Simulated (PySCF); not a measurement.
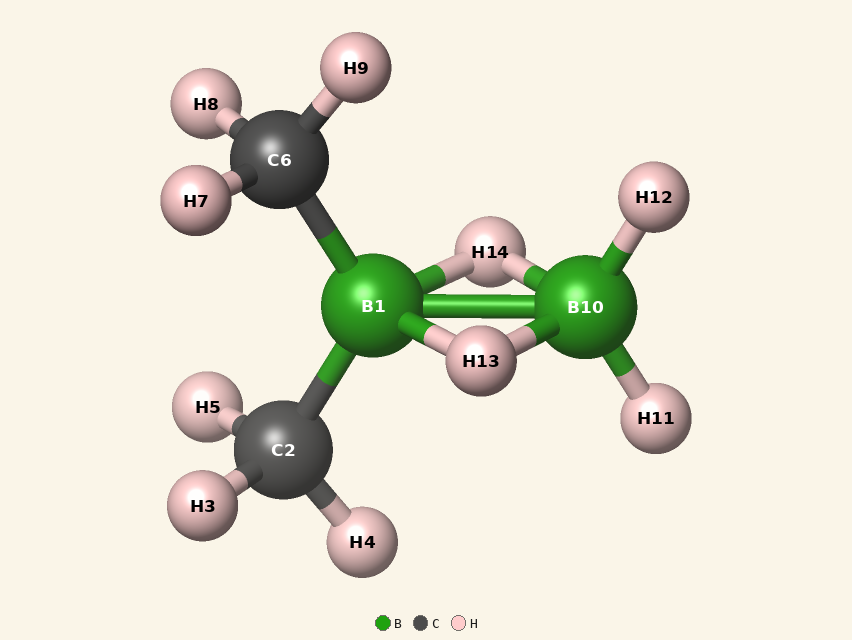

Computed geometry: PBE0-D3(BJ)/def2-SVP optimisation. No frequency run is at hand to confirm it as a minimum. Level of theory: B3LYP/pcJ-1 indirect spin-spin coupling, non-relativistic, gas phase (PySCF 2.14.0). Isotopes: 11B, 13C, 1H.

Give the spin–spin coupling constants of these pairs, with the number of bonds between them: B1/H13, B1/C2, B10/H11, B10/H14, B1/H4, B1/H8, B1/H11, B1/H5, C6/B10, H3/B10, H8/B10, H9/B10.

```csv
pair,bonds apart,J (Hz)
"B1, H13",1,46.5
"B1, C2",1,58.7
"B10, H11",1,140.2
"B10, H14",1,57.7
"B1, H4",2,−6.9
"B1, H8",2,−4.3
"B1, H11",2,6.2
"B1, H5",2,−4.2
"C6, B10",2,3.2
"H3, B10",3,1.4
"H8, B10",3,1.4
"H9, B10",3,1.2
```

Timing: the B3LYP/pcJ-1 indirect spin-spin coupling run behind this (14 atoms in its input) took 31 s on one thread of Intel Xeon at 2.7 GHz, with a peak memory of 0.82 GiB. The host was shared with other jobs, which can slow a run.
